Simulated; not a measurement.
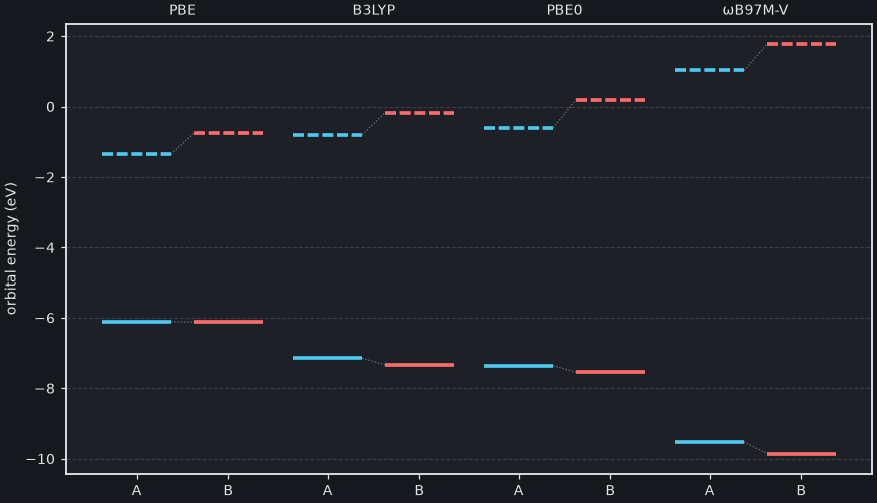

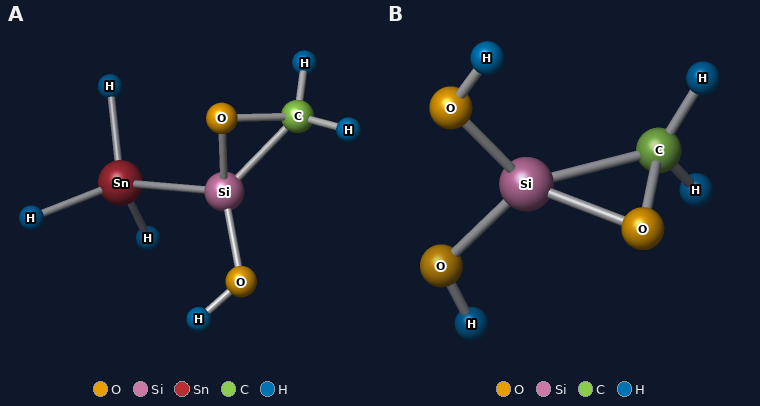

One change: A, CH₆O₂SiSn (SMILES O[Si@]1([SnH3])CO1), becomes B, CH₄O₃Si (SMILES O[Si]1(O)CO1). SnH₃ on Si is replaced by OH. HOMO (solid) and LUMO (dashed) computed in def2-TZVPP at PBE0-D4/def2-TZVP geometries, both minima by their frequencies, gas phase. Empty levels above zero depend strongly on the basis.

### What does the change do to HOMO and LUMO?

PBE: the HOMO falls by 0.02 eV, the LUMO rises by 0.61 eV, and the separation goes from 4.75 to 5.38 eV. B3LYP: the HOMO falls by 0.19 eV, the LUMO rises by 0.63 eV, and the separation goes from 6.34 to 7.16 eV. PBE0: the HOMO falls by 0.18 eV, the LUMO rises by 0.80 eV, and the separation goes from 6.76 to 7.74 eV. ωB97M-V: the HOMO falls by 0.33 eV, the LUMO rises by 0.75 eV, and the separation goes from 10.55 to 11.63 eV.

### Do the functionals agree on the effect?

They agree on the direction for both levels; the HOMO shift lies between −0.33 and −0.02 eV and the LUMO shift between 0.61 and 0.80 eV, while the separations themselves differ by up to 6.2 eV between functionals.

Note: core potentials past krypton; spin-orbit coupling is left out, and with Sn it can shift these values.
